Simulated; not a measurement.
# SiH₅NO + H₂: a complex and its separated parts

Program: an electronic-structure code, Gaussian basis. Level of theory: PBE0-D4/def2-TZVP structures, single points in def2-TZVPP, no counterpoise correction. These are calculated values, not measurements.

Levels: SPW92, PBE-D4, BLYP-D4, r2SCAN-D4, B97M-V, PBE0-D4, B3LYP-D4, r2SCAN0-D4, BHLYP-D4, CAM-B3LYP-D4, wB97X-V, wB97M-V, B2PLYP, PBE-QIDH, RPA on PBE, Hartree-Fock, MP2, CCSD, CCSD(T).

Correlated methods freeze the cores. B3LYP uses VWN-RPA correlation. B2PLYP carries no dispersion term here.

### Step 1. Where the work starts

The complex: 10 atoms, charge 0, spin multiplicity 1.

Atoms are counted from 1 here; the program's logs count them from 0.

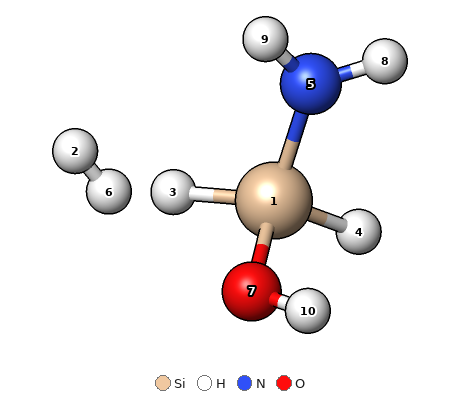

Start geometry, drawn with silicon light orange, hydrogen white, nitrogen blue, oxygen red; atoms are numbered from 1 in the order of the file.

Coordinates:

```xyz
10
charge 0, multiplicity 1
Si   -0.9013    0.4299   -0.1494
H     1.9920   -2.1026   -0.8937
H    -1.5727   -0.7244   -0.7854
H    -1.8186    1.5797    0.0697
N    -0.3454    0.0146    1.4075
H     1.7004   -1.4492   -1.1109
O     0.2608    0.8187   -1.2562
H    -0.3557    0.6652    2.1731
H     0.2149   -0.7982    1.5994
H     0.8256    1.5662   -1.0541
```

Its parts: SiH₅NO holds atoms 1, 3, 4, 5, 7, 8, 9, 10; H₂ holds atoms 2, 6. Each part counts its atoms afresh in its own runs.

### Step 2. Relaxing SiH₅NO alone

The input, relax-a/in.yaml:

```yaml
crystal:
  periodic: [false, false, false]
  atoms:
    - {symbol: Si, position_ang: [-0.901289, 0.429855, -0.149359]}
    - {symbol: H, position_ang: [-1.572682, -0.724362, -0.785416]}
    - {symbol: H, position_ang: [-1.818579, 1.579690, 0.069730]}
    - {symbol: N, position_ang: [-0.345353, 0.014619, 1.407496]}
    - {symbol: O, position_ang: [0.260803, 0.818741, -1.256208]}
    - {symbol: H, position_ang: [-0.355736, 0.665222, 2.173085]}
    - {symbol: H, position_ang: [0.214873, -0.798230, 1.599424]}
    - {symbol: H, position_ang: [0.825633, 1.566165, -1.054134]}
basis:
  gaussian: {orbitals: def2-TZVP}
hamiltonian: {xc: pbe0, dispersion: d4}
relax: {f_tol: 0.005, max_steps: 200}
```

Started as:

```bash
dft run in.yaml --threads 2 --pin off --events-out ev --progress --plain --max-ram 4352MiB
```

**Question.** How long does this run take on 2 threads of Arm Neoverse V2, shared host?

About 11 s.
